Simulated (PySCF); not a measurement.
**Spin–spin coupling calculation of C3H7FSi2**

C3H7FSi2, SMILES FC[SiH2]C#C[SiH3], computed with PBE0/3-21G indirect spin-spin coupling, non-relativistic, gas phase (PySCF 2.14.0).

Some settings of this run were made unusual or wrong on purpose. The geometry comes from this level: GFN2-xTB. Figures and captions count atoms from 1; the log counts them from 0 in places.

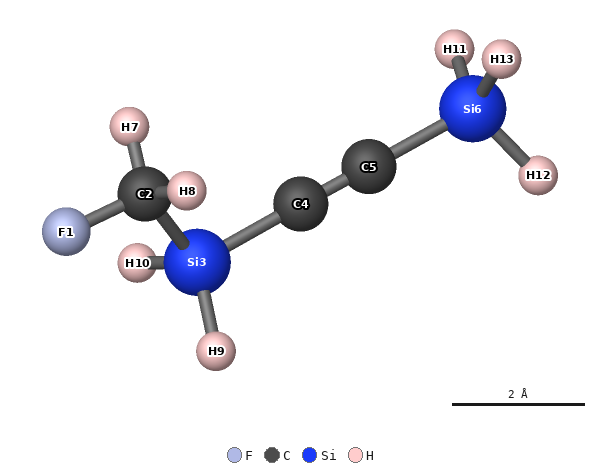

**Figure 1.** The structure as given in the input (ball-and-stick view, seen at an oblique angle; atoms are numbered from 1 in the order of the input). Bond lengths as drawn: C–C 1.21 Å, C–F 1.38 Å, C–H 1.09 Å, C–Si 1.85 to 1.92 Å and H–Si 1.46 to 1.47 Å.

**Input**
```
{"job": {"kind": "j", "xc": "PBE0", "basis": "3-21G", "scf": {"level_shift": 0.9, "max_cycle": 80}}, "charge": 0, "multiplicity": 1}
F     -3.806036    -0.342699     0.787299
C     -2.467772    -0.613861     0.570451
Si    -1.454086     1.018278     0.547704
C      0.293462     0.491238     0.252379
C      1.442706     0.160676     0.057832
Si     3.196316    -0.355915    -0.237472
H     -2.158866    -1.290261     1.371805
H     -2.413155    -1.157980    -0.376405
H     -1.930962     1.861167    -0.551768
H     -1.579116     1.676869     1.850556
H      3.854121    -0.483683     1.064892
H      3.839418     0.678254    -1.051132
H      3.179580    -1.641596    -0.939645
```

The first line tells a small driver script what to run in PySCF; the rest is the geometry in Å.

Run as:
```bash
OMP_NUM_THREADS=1 python <driver script> task.json out
```

**The program's output**
```
final grid: 106688 points
cycle   1  E = -792.3684317133  dE =  1.770e-02  |g| = 7.404e-01  |ddm| = 3.291e+00
cycle   2  E = -792.5013884412  dE = -1.330e-01  |g| = 3.097e-01  |ddm| = 7.987e-01
cycle   3  E = -792.5215528702  dE = -2.016e-02  |g| = 1.055e-01  |ddm| = 3.162e-01
cycle   4  E = -792.5254370423  dE = -3.884e-03  |g| = 5.001e-02  |ddm| = 1.459e-01
cycle   5  E = -792.5265390708  dE = -1.102e-03  |g| = 2.726e-02  |ddm| = 8.142e-02
cycle   6  E = -792.5269150265  dE = -3.760e-04  |g| = 1.573e-02  |ddm| = 5.016e-02
cycle   7  E = -792.5270471418  dE = -1.321e-04  |g| = 9.475e-03  |ddm| = 2.857e-02
cycle   8  E = -792.5270966967  dE = -4.955e-05  |g| = 6.050e-03  |ddm| = 1.737e-02
cycle   9  E = -792.5271168521  dE = -2.016e-05  |g| = 3.869e-03  |ddm| = 1.065e-02
cycle  10  E = -792.5271253249  dE = -8.473e-06  |g| = 2.499e-03  |ddm| = 6.777e-03
cycle  11  E = -792.5271289588  dE = -3.634e-06  |g| = 1.678e-03  |ddm| = 4.337e-03
cycle  12  E = -792.5271305874  dE = -1.629e-06  |g| = 1.164e-03  |ddm| = 2.826e-03
cycle  13  E = -792.5271313493  dE = -7.619e-07  |g| = 7.851e-04  |ddm| = 1.898e-03
cycle  14  E = -792.5271317055  dE = -3.562e-07  |g| = 5.375e-04  |ddm| = 1.278e-03
cycle  15  E = -792.5271318765  dE = -1.709e-07  |g| = 3.743e-04  |ddm| = 8.651e-04
cycle  16  E = -792.5271319589  dE = -8.244e-08  |g| = 2.694e-04  |ddm| = 5.921e-04
cycle  17  E = -792.5271320008  dE = -4.193e-08  |g| = 1.886e-04  |ddm| = 4.118e-04
cycle  18  E = -792.5271320216  dE = -2.082e-08  |g| = 1.350e-04  |ddm| = 2.882e-04
cycle  19  E = -792.5271320323  dE = -1.063e-08  |g| = 9.790e-05  |ddm| = 2.027e-04
cycle  20  E = -792.5271320378  dE = -5.502e-09  |g| = 7.144e-05  |ddm| = 1.428e-04
cycle  21  E = -792.5271320407  dE = -2.895e-09  |g| = 5.236e-05  |ddm| = 1.017e-04
cycle  22  E = -792.5271320422  dE = -1.532e-09  |g| = 3.827e-05  |ddm| = 7.289e-05
cycle  23  E = -792.5271320430  dE = -8.110e-10  |g| = 2.849e-05  |ddm| = 5.240e-05
level shift removed, Fock matrix diagonalised once more
converged SCF energy = -792.5271320430

Indirect spin-spin couplings (Hz)
  i      j    bonds     total        FC       PSO       DSO        SD
  0 F    1 C    1   -203.834  -252.947    31.901     0.928    16.284
  0 F    2 Si   2    -22.053   -26.536     6.216     0.023    -1.755
  0 F    3 C    3      7.390     7.592     0.064    -0.210    -0.056
  0 F    4 C    4      0.952     1.116     0.142    -0.194    -0.114
  0 F    6 H    2     48.419    38.200    13.769    -0.753    -2.797
  0 F    7 H    2     48.371    38.118    13.795    -0.759    -2.783
  0 F    8 H    3      0.266    -0.542     1.324    -0.185    -0.331
  0 F    9 H    3      0.264    -0.544     1.325    -0.186    -0.331
  0 F   12 H    6      0.387     0.288     0.412    -0.316     0.003
  1 C    2 Si   1    -45.111   -44.231     0.630    -0.103    -1.406
  1 C    3 C    2      2.897     2.837     0.021     0.039         -
  1 C    4 C    3      3.050     3.112    -0.045    -0.017         -
  1 C    5 Si   4      0.762     0.767    -0.011     0.009    -0.003
  1 C    6 H    1    104.872   103.541     0.250     1.081         -
  1 C    7 H    1    104.952   103.622     0.250     1.080         -
  1 C    8 H    2     -1.106    -0.988     0.011    -0.129         -
  1 C    9 H    2     -1.112    -0.993     0.011    -0.130         -
  1 C   11 H    5      0.728     0.799     0.028    -0.099         -
  1 C   12 H    5      1.202     1.186     0.008     0.008         -
  2 Si   3 C    1    -46.295   -47.046     1.384    -0.105    -0.528
  2 Si   4 C    2     -2.319    -1.870    -0.204     0.059    -0.303
  2 Si   5 Si   3      1.749     1.602     0.079    -0.020     0.088
  2 Si   6 H    2      2.383     2.337    -0.000     0.095    -0.049
  2 Si   7 H    2      2.342     2.296    -0.000     0.095    -0.049
  2 Si   8 H    1   -131.578  -132.226     1.167    -0.308    -0.211
  2 Si   9 H    1   -131.561  -132.209     1.166    -0.308    -0.211
  2 Si  10 H    4      1.148     1.101    -0.029     0.090    -0.014
  2 Si  11 H    4      1.095     1.047    -0.027     0.089    -0.015
  2 Si  12 H    4      1.160     1.113    -0.033     0.094    -0.014
  3 C    4 C    1     94.294    91.068     3.086     0.140         -
  3 C    5 Si   2     -2.659    -2.281    -0.155     0.066    -0.290
  3 C    6 H    3     -0.146    -0.283     0.027     0.110         -
  3 C    7 H    3     -0.147    -0.283     0.027     0.110         -
  3 C    8 H    2     -1.040    -0.892    -0.013    -0.135         -
  3 C    9 H    2     -1.026    -0.879    -0.013    -0.134         -
  3 C   10 H    3      4.044     4.159     0.137    -0.252         -
  3 C   11 H    3      4.186     4.304     0.137    -0.254         -
  3 C   12 H    3      3.897     4.009     0.139    -0.251         -
  4 C    5 Si   1    -48.508   -49.136     1.272    -0.085    -0.560
  4 C    6 H    4     -0.263    -0.222    -0.005    -0.036         -
  4 C    7 H    4     -0.262    -0.221    -0.006    -0.035         -
  4 C    8 H    3      3.905     4.005     0.152    -0.253         -
  4 C    9 H    3      3.913     4.013     0.153    -0.253         -
  4 C   10 H    2     -2.803    -2.674     0.006    -0.135         -
  4 C   11 H    2     -2.677    -2.548     0.006    -0.135         -
  4 C   12 H    2     -2.877    -2.748     0.007    -0.136         -
  5 Si   8 H    4      1.087     1.043    -0.044     0.102    -0.014
  5 Si   9 H    4      1.083     1.040    -0.044     0.101    -0.014
  5 Si  10 H    1   -125.768  -126.255     0.874    -0.190    -0.196
  5 Si  11 H    1   -126.263  -126.751     0.874    -0.190    -0.196
  5 Si  12 H    1   -125.484  -125.973     0.873    -0.191    -0.194
  6 H    7 H    2    -12.749   -11.839     0.857    -1.766         -
  6 H    8 H    3      4.792     6.541     0.509    -2.258         -
  6 H    9 H    3      0.987     1.164     0.084    -0.261         -
  6 H   11 H    6     -0.442    -0.062     0.106    -0.487         -
  7 H    8 H    3      0.972     1.152     0.085    -0.265         -
  7 H    9 H    3      4.787     6.536     0.509    -2.257         -
  7 H   10 H    6     -0.277    -0.012     0.077    -0.342         -
  7 H   11 H    6     -0.288    -0.026     0.065    -0.327         -
  8 H    9 H    2      1.279     3.129     0.183    -2.033         -
  8 H   10 H    5      0.506     1.049     0.126    -0.668         -
  8 H   11 H    5      1.307     1.508     0.038    -0.240         -
  8 H   12 H    5     -0.212     0.179     0.090    -0.481         -
  9 H   10 H    5      1.297     1.492     0.038    -0.233         -
  9 H   11 H    5     -0.231     0.169     0.089    -0.489         -
  9 H   12 H    5      0.533     1.072     0.127    -0.665         -
 10 H   11 H    2     -3.251    -1.295     0.230    -2.185         -
 10 H   12 H    2     -3.275    -1.339     0.227    -2.163         -
 11 H   12 H    2     -3.239    -1.285     0.229    -2.183         -
```

**What the run reported**

```csv
quantity,value
outcome,converged
total energy,−792.527132 hartree
HOMO,−7.81 eV
LUMO,−0.12 eV
dipole moment,1.94 D
hardware,"1 CPU thread, shared host"
wall time,12 s
peak memory,0.51 GiB
```

**Diagnosis**

Some settings of this run were drawn to be unusual or wrong. It converged; results that depend on the unusual settings are not reference values.

Hardware used: one thread of Arm Neoverse V1. The machine was shared with other jobs.
